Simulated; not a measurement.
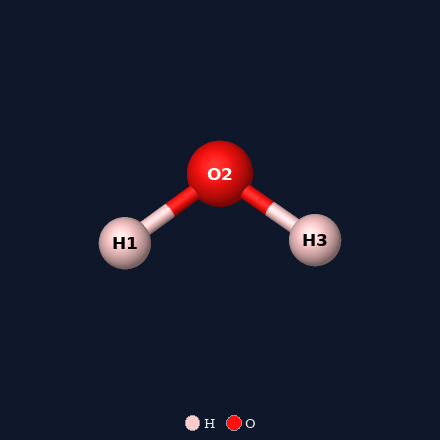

Harmonic vibrations computed with RKS PBE0-D4/def2-TZVP at a stationary point of the same level.

> Is this a minimum or a saddle point?

A minimum: no imaginary frequency, and the lowest mode lies at 1623 cm⁻¹.

> List the wavenumbers.

3 modes: 1623, 3852, 3959 cm⁻¹.

Cost: the PBE0-D4/def2-TZVP vibrational analysis behind this (3 atoms in its input) took 2.7 s of wall time on 5 threads of AMD EPYC 7R13. The host was shared with other jobs. The program was a development build.
